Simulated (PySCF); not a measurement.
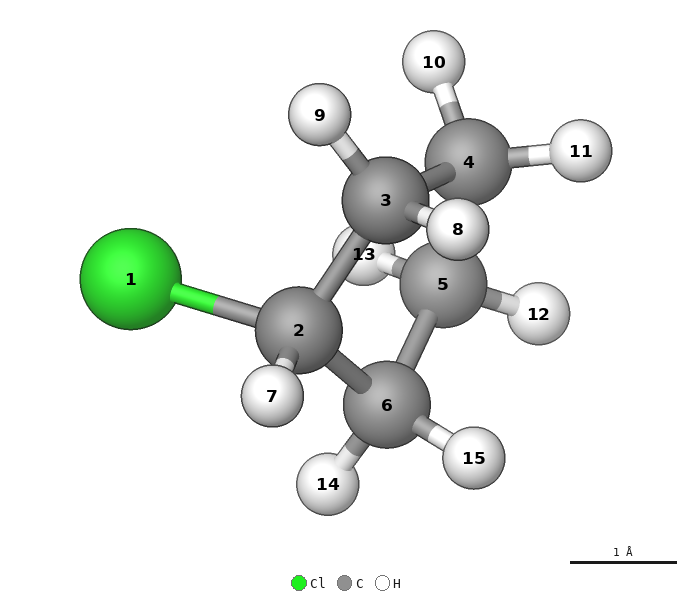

The computed structure is the end point of a PBE0-D3(BJ)/def2-TZVP optimisation. No frequency run is at hand to confirm it as a minimum.

What is the geometry at C6?

Answer. C6 has 4 neighbours (C2 at 1.52, C5 at 1.53, H14 at 1.09, H15 at 1.10 Å); the arrangement is tetrahedral.

What is the geometry at C4?

Answer. C4 has 4 neighbours (C3 at 1.54, C5 at 1.54, H10 at 1.09, H11 at 1.09 Å); the arrangement is tetrahedral.

Describe the coordination of atom 5.

Answer. C5 has 4 neighbours (C4 at 1.54, C6 at 1.53, H12 at 1.09, H13 at 1.09 Å); the arrangement is tetrahedral.

Describe the coordination of atom 2.

Answer. C2 has 4 neighbours (Cl1 at 1.81, C3 at 1.52, C6 at 1.52, H7 at 1.09 Å); the arrangement is tetrahedral.

What is the dihedral angle C3–C4–C5–C6?

Answer. 17° in size, that is syn (eclipsed).

Timing: the PBE0-D3(BJ)/def2-TZVP geometry optimisation behind this (15 atoms in its input) took 3.2 min (wall time) on one thread of Arm Neoverse V2, with a peak memory of 1.2 GiB. The host was shared, so the time is rough.
